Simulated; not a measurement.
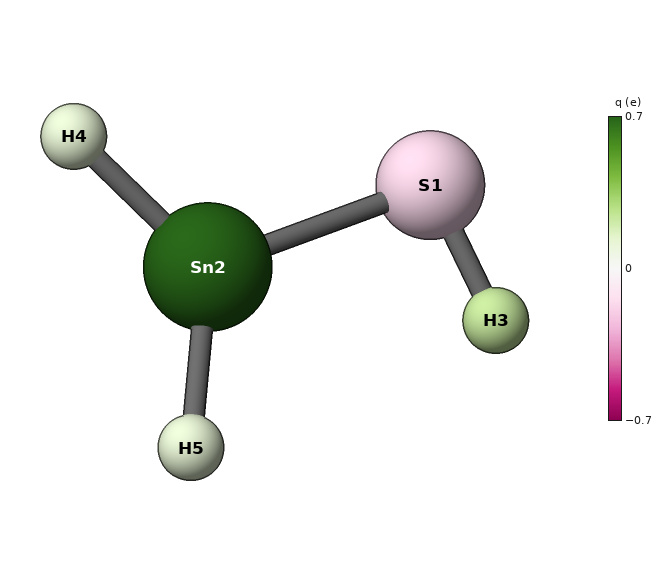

Atoms are coloured by their Mulliken charges. The species has charge +1 and is a spin singlet. The computed structure is the end point of a PBE0-D4/def2-TZVP optimisation. No frequency run is at hand to confirm it as a minimum. Properties computed with RKS PBE0-D4/def2-TZVP, core potentials on Sn.

Give the Mulliken charges atom by atom.

| atom | value (e) |
| --- | --- |
| S1 | −0.16 |
| Sn2 | 0.69 |
| H3 | 0.23 |
| H4 | 0.12 |
| H5 | 0.12 |

Mulliken values depend strongly on the basis set and can even reverse the polarity of a bond.

The PBE0-D4/def2-TZVP relaxation behind this (5 atoms in its input) needed 18 s of wall time on 2 threads of Arm Neoverse V2. The host was shared with other jobs. The program was a development build.
